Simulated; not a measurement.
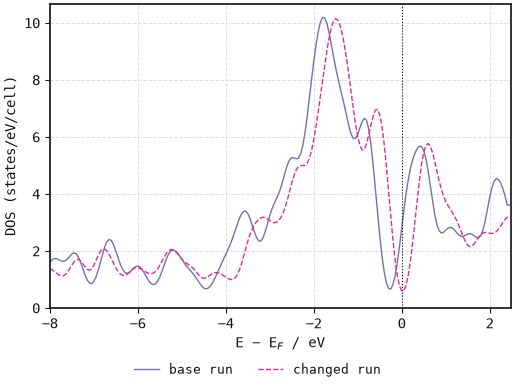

Densities of states of two runs on Tl$_{2}$Os, space group Fddd (No. 70), 6 atoms in the cell, each from its own Fermi level, built from the levels of each run's k mesh with Gaussians 0.4 eV wide, which blur the band edges.

Input of the base run:

```
crystal:
  lattice:
    - [0.0, 5.414738, 0.0]
    - [0.0, -2.707369, 4.996067]
    - [4.707624, 2.707369, 0.0]
  atoms:
    - { symbol: Os, position: [0.0, 0.0, 0.0] }
    - { symbol: Os, position: [0.25, 0.5, 0.5] }
    - { symbol: Tl, position: [0.67, 0.0, 0.66] }
    - { symbol: Tl, position: [0.33, 0.0, 0.34] }
    - { symbol: Tl, position: [0.58, 0.5, 0.84] }
    - { symbol: Tl, position: [0.92, 0.5, 0.16] }
  symmetry: { tolerance: 0.0003 }
kpoints:
  mp_grid: { grid: [4, 4, 4], shift: [0, 0, 0] }
magnetization:
  spin_polarized: false
scf:
  occupations: { method: gaussian, width: 0.0646 }
hamiltonian:
  pseudopotentials: { kind: paw }
  xc: r2scan
basis:
  ecutwfc: 500
output:
  forces: true
  stress: true
  eigenvalues: true
  write_density: true
  write_potential: true
  elf: true
  volumetric_format: npy
```

Command:
```bash
dft run input.yaml --threads 1 --pin off --max-ram 2560MiB --backend cpu --events-out ev --progress --plain --runs-dir out
```

The second run changes basis.ecutwfc from 500 eV to 450 eV and kpoints.mp_grid.shift from [0, 0, 0] to [0.5, 0.5, 0.5].

Q: What do the changes do to the electronic structure?

A: The base run has no gap on its mesh; the changed run has a gap of 0.58 eV on its mesh. The shifted mesh leaves out Γ and other symmetric points, so it misses a band edge and overstates the gap. The free energy rises by 1.1 meV an atom.

On the base run: The structure was built from a prototype or by substitution, so it need not be a known phase. The atoms aren't at rest in this cell (largest force 0.4 eV/Å), so the relaxed material can differ. Spin-orbit coupling is left out, which matters for Tl and Os.

Of two timed runs behind this (inputs of 6 atoms), the shorter took 10 s of wall time and the longer 13 s, on one thread of Intel Xeon 6975P-C (Granite Rapids). The hosts were shared, so the times are rough. The program was a development build.
